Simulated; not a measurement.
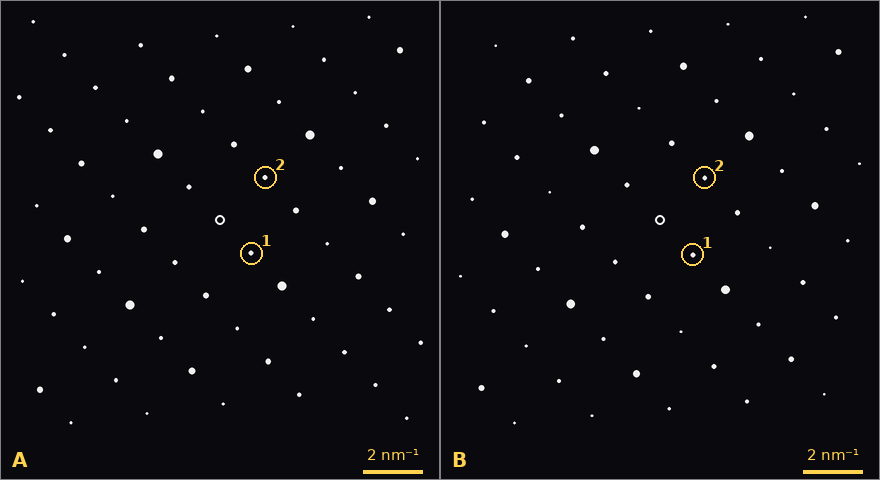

Kinematic electron diffraction patterns (200 kV, B = 0.5 Å², same scale) along [100] of the run's own cell, for the start and the end of one relaxation of RbVSe3 with the program, DFT PBE, scalar-relativistic, plane waves, PAW. k mesh 8×8×6. The start is a generated model structure, and the relaxation ends in the nearest stationary point of its symmetry, not necessarily the ground state. Spot 1 is 0 0 -1 and spot 2 is 0 1 0 in both.

Start structure:

```
CELL_PARAMETERS angstrom
4.77919 0.00000 0.00000
0.00000 4.77919 0.00000
0.00000 0.00000 6.11174
ATOMIC_POSITIONS crystal
Rb 0.00000 0.00000 0.99372
V 0.50000 0.50000 0.58068
Se 0.50000 0.50000 0.94253
Se 0.00000 0.50000 0.47154
Se 0.50000 0.00000 0.47154
```

Which pattern belongs to the start structure, and which to the relaxed one?

Answer. B is the start: its cell gives d(1) = 6.112 Å, d(2) = 4.779 Å and an angle of 90.0°. A is the relaxed structure, with d(1) = 6.453 Å (+5.6 %), d(2) = 4.730 Å (-1.0 %) and 90.0°.

Name reflections whose intensity changes strongly on relaxation.

Answer. 0 1 -3 goes from 6.9 to 18 % of the strongest spot; 0 0 4 goes from 12 to 5.5 % of the strongest spot.

Summarise the relaxation behind the change.

Answer. The volume changed by +3.4 % to 28.88 Å³ an atom; with the mean shift removed, the atoms moved by up to 0.21 Å relative to the cell; the space group stayed P4mm (No. 99); the free energy fell by 1.4 meV an atom. Relaxed cell: a = 4.730 Å, b = 4.730 Å, c = 6.453 Å, α = 90.00°, β = 90.00°, γ = 90.00°.

The PBE cell relaxation behind this (5 atoms in its input) needed 6.4 min of wall time on one thread of Arm Neoverse V1, with a peak memory of 0.55 GiB. Launch command: `dft run input.yaml --threads 1 --pin off --max-ram 2560MiB --backend cpu --events-out ev --progress --plain --runs-dir out`. The host was shared with other jobs. The program was a development build.
